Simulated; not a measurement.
# States layer by layer in W(321)

The density of states of W(321), projected onto the atoms of each layer (PBE-D3(BJ), 22 × 10 k-points in the plane). Symbols along the top name the layers, the dashed line is the Fermi level. The brightest or darkest 1 % of values share one colour.

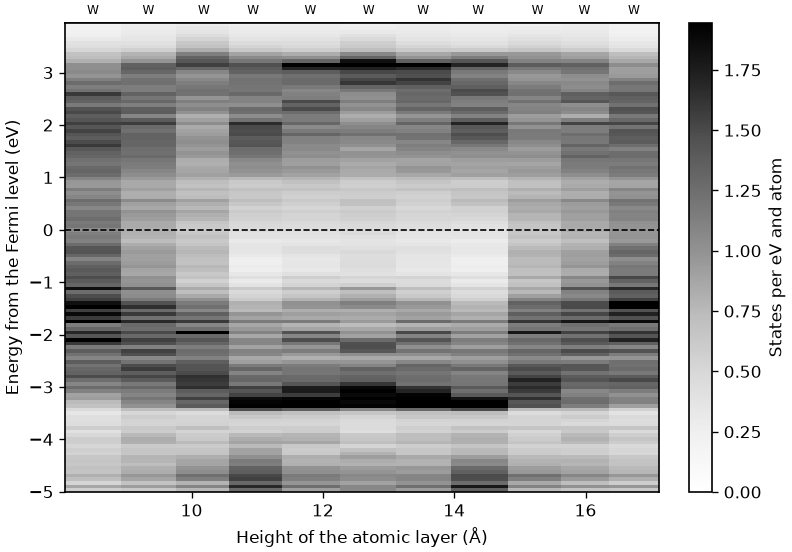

Within 1 eV of the Fermi level the lowest layer holds 1.21 states per eV and atom, the topmost 1.10 and the middle one 0.52. Near the lower face the layers keep the bulk's spacing, near the upper one they are relaxed. Spin–orbit coupling is left out.

Unless a measurement is named, the values are calculated.

Run time: 5.1 min on 4 threads of AMD EPYC 7B13 (Zen 3), shared host (SCF and DOS, PBE-D3(BJ), W, 11 atoms, k-mesh 22×10×1, cutoff 420 eV).
